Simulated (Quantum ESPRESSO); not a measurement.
# Grüneisen parameters and expansion of MgI2 (P-3m1)

Aim: how the vibrations of MgI2 shift with volume, and the expansion that follows.

Calculated with Quantum ESPRESSO 7.5; DFT PBEsol, scalar-relativistic, plane waves, GBRV ultrasoft pseudopotentials.

The database entry behind the starting cell has ideal inner coordinates that were not refined, so it need not match the best structure at ambient conditions.

**1. Starting point**

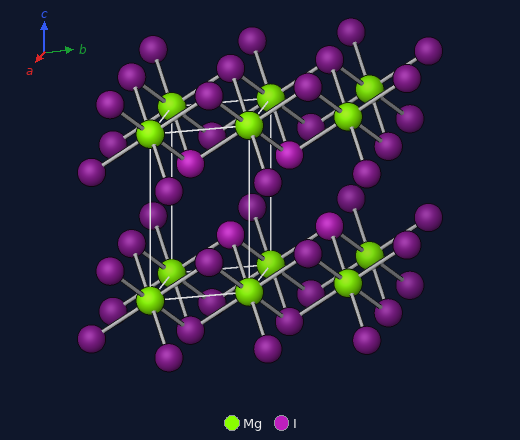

The starting structure, seen slightly off an axis (magnesium green, iodine pink). 1×2×1 cells are drawn. Some periodic images of atoms are drawn too.

**2. Probe on a coarse mesh**

A cheap single point shows whether the cell is a metal or an insulator and how far it is from rest; that sets the k-mesh and the occupations of what follows.

The input, probe.in:

```
&CONTROL
  calculation = 'scf'
  prefix      = 'x'
  outdir      = './tmp'
  pseudo_dir  = './pseudo'
  tprnfor     = .true.
  tstress     = .true.
  verbosity   = 'high'
/
&SYSTEM
  ibrav       = 0
  nat         = 3
  ntyp        = 2
  ecutwfc     = 45.0
  ecutrho     = 270.0
  occupations = 'smearing'
  smearing    = 'gaussian'
  degauss     = 0.01
/
&ELECTRONS
  conv_thr         = 1.0d-07
  mixing_beta      = 0.7
  electron_maxstep = 100
/
ATOMIC_SPECIES
 Mg     24.3050  Mg.upf
 I     126.9045  I.upf
CELL_PARAMETERS angstrom
     4.140000000    0.000000000    0.000000000
    -2.070000000    3.585345172    0.000000000
     0.000000000    0.000000000    6.880000000
ATOMIC_POSITIONS crystal
 Mg     0.000000000   0.000000000   0.000000000
 I      0.333333333   0.666666667   0.250000000
 I      0.666666667   0.333333333   0.750000000
K_POINTS automatic
 6 6 4 0 0 0
```

Launch:

```
OMP_NUM_THREADS=1 mpirun -n 8 pw.x -nk 8 -in probe.in > probe.out
```

Output:

```text
Program PWSCF v.7.5

     This program is part of the open-source Quantum ESPRESSO suite
     for quantum simulation of materials; please cite
         "P. Giannozzi et al., J. Phys.:Condens. Matter 21 395502 (2009);
         "P. Giannozzi et al., J. Phys.:Condens. Matter 29 465901 (2017);
         "P. Giannozzi et al., J. Chem. Phys. 152 154105 (2020);
     in publications or presentations arising from this work. More details at

     Message from routine setup:
     using ibrav=0 with symmetry is DISCOURAGED, use correct ibrav instead

     G-vector sticks info
     --------------------
     sticks:   dense  smooth     PW     G-vecs:    dense   smooth      PW
     Sum        1147     757    223                51675    28147    4501

     Using Slab Decomposition

     bravais-lattice index     =            0
     lattice parameter (alat)  =       7.8235  a.u.
     unit-cell volume          =     689.1541 (a.u.)^3
     number of atoms/cell      =            3
     number of atomic types    =            2
     number of electrons       =        24.00
     number of Kohn-Sham states=           16
     kinetic-energy cutoff     =      45.0000  Ry
     charge density cutoff     =     270.0000  Ry
     scf convergence threshold =      1.0E-07
     mixing beta               =       0.7000
     number of iterations used =            8  plain     mixing
     Exchange-correlation= SLA  PW   PSX  PSC
                           (   1   4  10   8   0   0   0)

     celldm(1)=   7.823466  celldm(2)=   0.000000  celldm(3)=   0.000000
     celldm(4)=   0.000000  celldm(5)=   0.000000  celldm(6)=   0.000000

     crystal axes: (cart. coord. in units of alat)
               a(1) = (   1.000000   0.000000   0.000000 )
               a(2) = (  -0.500000   0.866025   0.000000 )
               a(3) = (   0.000000   0.000000   1.661836 )

     reciprocal axes: (cart. coord. in units 2 pi/alat)
               b(1) = (  1.000000  0.577350 -0.000000 )
               b(2) = (  0.000000  1.154701  0.000000 )
               b(3) = (  0.000000 -0.000000  0.601744 )

     PseudoPot. # 1 for Mg read from file:
     ./pseudo/Mg.upf
     Pseudo is Ultrasoft, Zval = 10.0
     Using radial grid of  821 points,  7 beta functions with:
                l(1) =   0
                l(2) =   0
                l(3) =   0
                l(4) =   1
                l(5) =   1
                l(6) =   2
                l(7) =   2
     Q(r) pseudized with  8 coefficients,  rinner =    1.200   1.200   1.200
                                                       1.200   1.200

     PseudoPot. # 2 for I  read from file:
     ./pseudo/I.upf
     Pseudo is Ultrasoft + core correction, Zval =  7.0
     Using radial grid of  893 points,  6 beta functions with:
                l(1) =   0
                l(2) =   0
                l(3) =   1
                l(4) =   1
                l(5) =   2
                l(6) =   2
     Q(r) pseudized with  8 coefficients,  rinner =    1.500   1.500   1.500
                                                       1.500   1.500

     atomic species   valence    mass     pseudopotential
     Mg               10.00    24.30500     Mg( 1.00)
     I                 7.00   126.90450     I ( 1.00)

     12 Sym. Ops., with inversion, found

                                    s                        frac. trans.

      isym =  1     identity

 cryst.   s( 1) = (     1          0          0      )
                  (     0          1          0      )
                  (     0          0          1      )

 cart.    s( 1) = (  1.0000000  0.0000000  0.0000000 )
                  (  0.0000000  1.0000000  0.0000000 )
                  (  0.0000000  0.0000000  1.0000000 )

      isym =  2     180 deg rotation - cart. axis [1,0,0]

 cryst.   s( 2) = (     1          0          0      )
                  (    -1         -1          0      )
                  (     0          0         -1      )

 cart.    s( 2) = (  1.0000000  0.0000000  0.0000000 )
                  (  0.0000000 -1.0000000  0.0000000 )
                  (  0.0000000  0.0000000 -1.0000000 )

      isym =  3     120 deg rotation - cryst. axis [0,0,1]

 cryst.   s( 3) = (     0          1          0      )
                  (    -1         -1          0      )
                  (     0          0          1      )

 cart.    s( 3) = ( -0.5000000 -0.8660254  0.0000000 )
                  (  0.8660254 -0.5000000  0.0000000 )
                  (  0.0000000  0.0000000  1.0000000 )

      isym =  4     120 deg rotation - cryst. axis [0,0,-1]

 cryst.   s( 4) = (    -1         -1          0      )
                  (     1          0          0      )
                  (     0          0          1      )

 cart.    s( 4) = ( -0.5000000  0.8660254  0.0000000 )
                  ( -0.8660254 -0.5000000  0.0000000 )
                  (  0.0000000  0.0000000  1.0000000 )

      isym =  5     180 deg rotation - cryst. axis [0,1,0]

 cryst.   s( 5) = (    -1         -1          0      )
[...]
cart.    s( 5) = ( -0.5000000 -0.8660254  0.0000000 )
[...]
isym =  6     180 deg rotation - cryst. axis [1,1,0]

 cryst.   s( 6) = (     0          1          0      )
[...]
cart.    s( 6) = ( -0.5000000  0.8660254  0.0000000 )
[...]
isym =  7     inversion

 cryst.   s( 7) = (    -1          0          0      )
[...]
cart.    s( 7) = ( -1.0000000  0.0000000  0.0000000 )
[...]
isym =  8     inv. 180 deg rotation - cart. axis [1,0,0]

 cryst.   s( 8) = (    -1          0          0      )
[...]
cart.    s( 8) = ( -1.0000000  0.0000000  0.0000000 )
[...]
isym =  9     inv. 120 deg rotation - cryst. axis [0,0,1]

 cryst.   s( 9) = (     0         -1          0      )
[...]
cart.    s( 9) = (  0.5000000  0.8660254  0.0000000 )
[...]
isym = 10     inv. 120 deg rotation - cryst. axis [0,0,-1]

 cryst.   s(10) = (     1          1          0      )
[...]
cart.    s(10) = (  0.5000000 -0.8660254  0.0000000 )
[...]
isym = 11     inv. 180 deg rotation - cryst. axis [0,1,0]

 cryst.   s(11) = (     1          1          0      )
                  (     0         -1          0      )
                  (     0          0          1      )

 cart.    s(11) = (  0.5000000  0.8660254  0.0000000 )
                  (  0.8660254 -0.5000000  0.0000000 )
                  (  0.0000000  0.0000000  1.0000000 )

[...]
k = 0.0000 0.3849-0.3009 (  3508 PWs)   bands (ev):

[...]
occupation numbers
[...]
k = 0.0000-0.5774 0.0000 (  3510 PWs)   bands (ev):

[...]
occupation numbers
[...]
k = 0.0000-0.5774 0.1504 (  3504 PWs)   bands (ev):

[...]
occupation numbers
[...]
k = 0.0000-0.5774-0.3009 (  3516 PWs)   bands (ev):

[...]
occupation numbers
[...]
k = 0.1667 0.2887 0.0000 (  3493 PWs)   bands (ev):

[...]
occupation numbers
[...]
k = 0.1667 0.2887 0.1504 (  3512 PWs)   bands (ev):

[...]
occupation numbers
[...]
k = 0.1667 0.2887-0.3009 (  3514 PWs)   bands (ev):

[...]
occupation numbers
[...]
k = 0.1667 0.4811 0.0000 (  3501 PWs)   bands (ev):

[...]
occupation numbers
[...]
k = 0.1667 0.4811 0.1504 (  3505 PWs)   bands (ev):

[...]
occupation numbers
[...]
k = 0.1667 0.4811-0.3009 (  3514 PWs)   bands (ev):

[...]
occupation numbers
[...]
k = 0.3333 0.5774 0.0000 (  3498 PWs)   bands (ev):

[...]
occupation numbers
[...]
k = 0.3333 0.5774 0.1504 (  3504 PWs)   bands (ev):

[...]
occupation numbers
[...]
k = 0.3333 0.5774-0.3009 (  3516 PWs)   bands (ev):

[...]
occupation numbers
[...]
k = 0.0000 0.1925-0.1504 (  3532 PWs)   bands (ev):

[...]
occupation numbers
[...]
k = 0.0000 0.3849-0.1504 (  3510 PWs)   bands (ev):

   -71.7419 -38.6956 -38.6951 -38.6915  -8.3524  -8.0504   0.1627   0.3466
     1.4224   2.1494   2.6651   2.7946   7.2866   8.1549   9.4104   9.5427

     occupation numbers
     1.0000   1.0000   1.0000   1.0000   1.0000   1.0000   1.0000   1.0000
     1.0000   1.0000   1.0000   1.0000   0.0000   0.0000   0.0000   0.0000

          k =-0.1667 0.4811-0.1504 (  3505 PWs)   bands (ev):

   -71.7419 -38.6958 -38.6953 -38.6914  -8.1538  -7.9853  -0.1126   0.2943
     1.3531   1.5691   2.1743   2.5956   7.3240   8.7568   9.3929   9.9186

     occupation numbers
     1.0000   1.0000   1.0000   1.0000   1.0000   1.0000   1.0000   1.0000
     1.0000   1.0000   1.0000   1.0000   0.0000   0.0000   0.0000   0.0000

     the Fermi energy is     4.1948 ev

!    total energy              =    -255.60728436 Ry
     estimated scf accuracy    <       0.00000008 Ry
     smearing contrib. (-TS)   =      -0.00000000 Ry
     internal energy E=F+TS    =    -255.60728436 Ry

     The total energy is F=E-TS. E is the sum of the following terms:
     one-electron contribution =    -129.31148223 Ry
     hartree contribution      =      68.42259198 Ry
     xc contribution           =    -112.42631295 Ry
     ewald contribution        =     -82.29208116 Ry

     convergence has been achieved in   6 iterations

     Forces acting on atoms (cartesian axes, Ry/au):

     atom    1 type  1   force =     0.00000000   -0.00000000    0.00000000
     atom    2 type  2   force =    -0.00000000   -0.00000000   -0.01138922
     atom    3 type  2   force =     0.00000000    0.00000000    0.01138922
     The non-local contrib.  to forces
     atom    1 type  1   force =     0.00000000    0.00000000    0.00000000
     atom    2 type  2   force =     0.00000000    0.00000000   -0.11711229
     atom    3 type  2   force =     0.00000000   -0.00000000    0.11711229
     The ionic contribution  to forces
     atom    1 type  1   force =    -0.00000000    0.00000000   -0.00000000
     atom    2 type  2   force =     0.00000000   -0.00000000    6.25603370
     atom    3 type  2   force =    -0.00000000    0.00000000   -6.25603370
     The local contribution  to forces
     atom    1 type  1   force =     0.00000000    0.00000000    0.00000000
     atom    2 type  2   force =     0.00000001   -0.00000001   -6.16234063
     atom    3 type  2   force =    -0.00000001    0.00000001    6.16234063
     The core correction contribution to forces
     atom    1 type  1   force =     0.00000000    0.00000000    0.00000000
     atom    2 type  2   force =    -0.00000000    0.00000000    0.01238049
     atom    3 type  2   force =     0.00000000   -0.00000000   -0.01238049
     The Hubbard contrib.    to forces
     atom    1 type  1   force =     0.00000000    0.00000000    0.00000000
     atom    2 type  2   force =     0.00000000    0.00000000    0.00000000
     atom    3 type  2   force =     0.00000000    0.00000000    0.00000000
     The SCF correction term to forces
     atom    1 type  1   force =     0.00000000   -0.00000000   -0.00000000
     atom    2 type  2   force =    -0.00000000    0.00000000   -0.00035049
     atom    3 type  2   force =     0.00000000   -0.00000000    0.00035049

     Total force =     0.016107     Total SCF correction =     0.000496

     Computing stress (Cartesian axis) and pressure

          total   stress  (Ry/bohr**3)                   (kbar)     P=       -8.24
  -0.00004542   0.00000000   0.00000000           -6.68        0.00        0.00
   0.00000000  -0.00004542  -0.00000000            0.00       -6.68       -0.00
   0.00000000   0.00000000  -0.00007730            0.00        0.00      -11.37

     kinetic stress (kbar)   4105.76     -0.00      0.00
                                0.00   4105.76      0.00
                                0.00      0.00   4110.68

     local   stress (kbar)  -8557.37      0.00     -0.00
                                0.00  -8557.37      0.00
                               -0.00      0.00   1204.93

     nonloc. stress (kbar)   4428.60     -0.00      0.00
                                0.00   4428.60      0.00
                                0.00     -0.00   4434.41

     hartree stress (kbar)   6385.42      0.00     -0.00
                                0.00   6385.42     -0.00
                               -0.00     -0.00   1834.47

     exc-cor stress (kbar)  16154.37     -0.00      0.00
                               -0.00  16154.37     -0.00
                                0.00     -0.00  16154.18

     corecor stress (kbar) -18410.15      0.00     -0.00
                                0.00 -18410.15      0.00
                               -0.00      0.00 -18410.82

     ewald   stress (kbar)  -4113.32     -0.00      0.00
                               -0.00  -4113.32     -0.00
                                0.00     -0.00  -9339.22

     hubbard stress (kbar)      0.00      0.00      0.00
                                0.00      0.00      0.00
                                0.00      0.00      0.00

     DFT-D   stress (kbar)      0.00      0.00      0.00
[...]
XDM     stress (kbar)      0.00      0.00      0.00
[...]
dft-nl  stress (kbar)      0.00      0.00      0.00
                                0.00      0.00      0.00
                                0.00      0.00      0.00

     TS-vdW  stress (kbar)      0.00      0.00      0.00
                                0.00      0.00      0.00
                                0.00      0.00      0.00

     MDB     stress (kbar)      0.00      0.00      0.00
                                0.00      0.00      0.00
                                0.00      0.00      0.00

     3D-RISM stress (kbar)      0.00      0.00      0.00
                                0.00      0.00      0.00
                                0.00      0.00      0.00

     Writing all to output data dir ./tmp/x.save/ :
     XML data file, charge density, pseudopotentials, collected wavefunctions

   JOB DONE.
```

The job ended after 4.9 s (8 MPI ranks of Arm Neoverse V1, shared host).

Numbers from this step:

```
volume per atom   : 34.04 Å³
pressure          : -0.8243 GPa
gap on the k-mesh : 3.433 eV
```

Force by atom:

```csv
atom,x (eV/Å),y (eV/Å),z (eV/Å),size
Mg1,0.000,0.000,0.000,0.000
I2,0.000,0.000,-0.293,0.293
I3,0.000,0.000,0.293,0.293
```

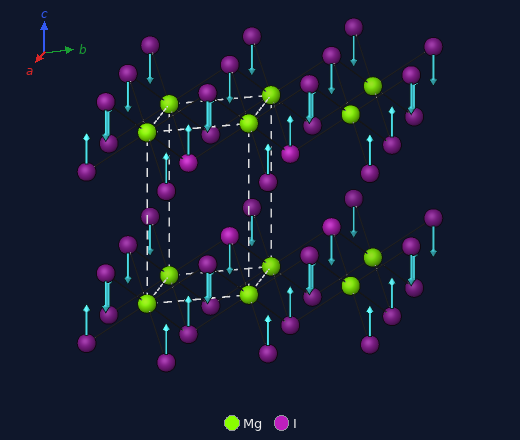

Force as arrows, the longest 0.293 eV/Å. 1×2×1 cells are drawn. Some periodic images of atoms are drawn too.

The start is under -0.82 GPa at this level and looks like an insulator or semiconductor on this mesh.

(Part 1 of 9 ends here.)

[Logs are printed without paths, hosts, clocks, repeated set-up lines and the standing remarks that a program may print on its own settings, such as how far it seeks lower states.]

[Hosts, paths, dates, database ids (printed as entryN), source tags and the programs' standing remarks are cut or masked in the printed files.]

[A step with changed settings may run another functional than the one named; its input shows which.]

[Of the runs on displaced cells, only some may be shown.]
